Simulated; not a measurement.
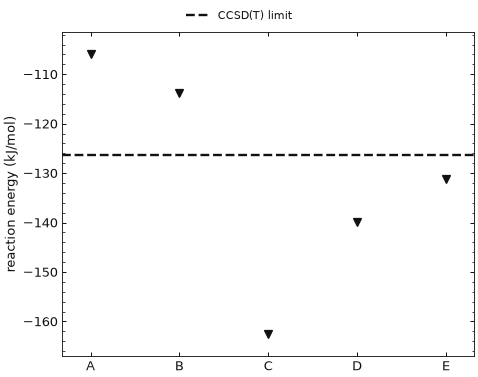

Electronic reaction energy of C₂H₆ClNZn (C[N](C)[Zn][Cl]) + HCl (Cl) → ZnCl₂ ([Cl][Zn][Cl]) + C₂H₇N (CNC) (SMILES in brackets) at several levels (functionals in def2-TZVPP unless a basis is named), isolated molecules at PBE0-D4 triple-zeta geometries, minima by their frequencies, no zero-point or thermal terms. The line is frozen-core CCSD(T) at the basis limit (MP2 extrapolated from triple and quadruple zeta, plus CCSD(T) less MP2 in a smaller set). Choice of cores on heavy atoms: Zn/Cu 3s3p. No dispersion term is added to BHLYP. The limit lies 9.3 kJ/mol from CCSD(T)/def2-TZVPP, so the line itself is uncertain by a part of that.

The letters stand for BHLYP, HF/def2-QZVPP, LDA (SPW92), r2SCAN0-D4 and revPBE-D4. Which is which?

Answer. A: LDA (SPW92) (−106.0 kJ/mol); B: revPBE-D4 (−113.8 kJ/mol); C: HF/def2-QZVPP (−162.5 kJ/mol); D: BHLYP (−139.8 kJ/mol); E: r2SCAN0-D4 (−131.1 kJ/mol).

Caveats: no scalar relativity up to krypton; one conformer of each flexible molecule.
